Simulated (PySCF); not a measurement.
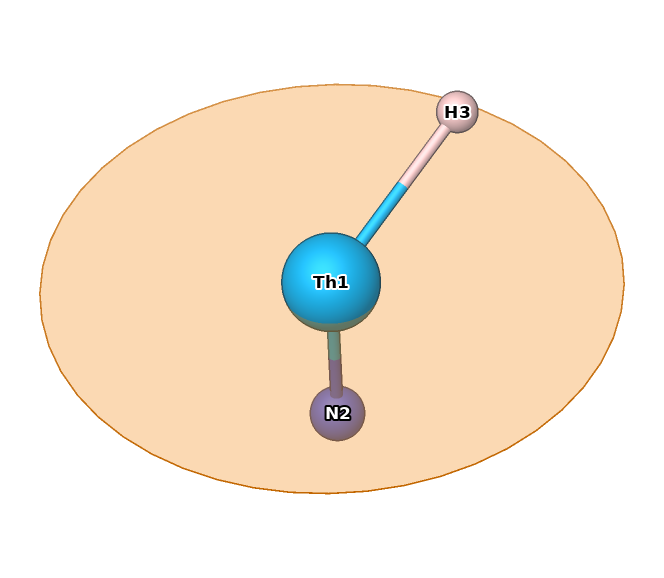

A disc through the centre of mass is drawn in. Atoms fade into the background with distance from the viewer. The species is neutral and a spin singlet. The geometry was computed by an optimisation with PBE0/RSC97/def2-TZVP with core potentials.

Q: Is the plane of the disc a mirror plane of the structure?

A: No. The point group is Cs, with 1 mirror plane, and this plane isn't one of its mirror planes.

The search tried a few shapes and spins; others may lie lower.

Time and hardware: the run behind this (3 atoms in its input) took 32 s (wall time) on 4 threads (processor not recorded).
